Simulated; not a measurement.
The calculation's input:

```
crystal:
  periodic: [false, false, false]
  atoms:
    - {symbol: C, position_ang: [-0.520914, -0.123939, 0.414729]}
    - {symbol: C, position_ang: [-0.650925, -1.356845, -0.139086]}
    - {symbol: Al, position_ang: [0.321882, -0.522426, -1.648603]}
    - {symbol: O, position_ang: [0.119215, 0.808430, -0.320519]}
    - {symbol: H, position_ang: [-1.155356, -2.170669, 0.387086]}
    - {symbol: H, position_ang: [-0.880110, 0.214663, 1.408000]}
    - {symbol: H, position_ang: [-0.445066, -0.150317, -3.040781]}
    - {symbol: H, position_ang: [1.884845, -0.887377, -1.946575]}
basis:
  gaussian: {orbitals: def2-TZVPD}
total_charge: -1
hamiltonian: {xc: pbe0}
output: {forces: true, orbitals: {seedname: orbitals}}
```

Command:

```sh
dft run input.yaml --threads 2 --pin off --max-ram 4350MiB --events-out events.jsonl --progress --plain --runs-dir runs
```

Geometry: PBE0-D3(BJ)/def2-SVPD.

Theory: isolated molecule in a Gaussian basis; Kohn-Sham density functional theory, functional PBE0.

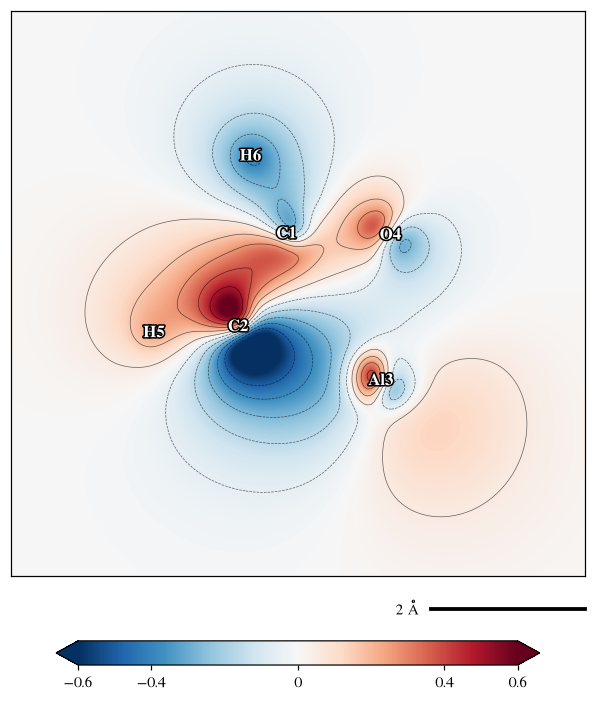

C₂H₄AlO (charge −1). The HOMO−1 on the plane of atoms C1, O4 and Al3 (values in Å⁻³ᐟ²; the overall sign is arbitrary).

**Describe this orbital and give its energy.**

By Hirshfeld shares it lies mainly on C2 (about 40 %), Al3 (about 20 %), C1 (about 10 %), H8 (about 5 %), H7 (about 5 %) and H6 (about 5 %). Its energy is −2.26 eV.

The run behind this (8 atoms in its input) took 8.7 s of wall time on 2 threads of Intel Xeon at 2.5 GHz (Skylake/Cascade Lake). The host was shared, and the program was a development build.
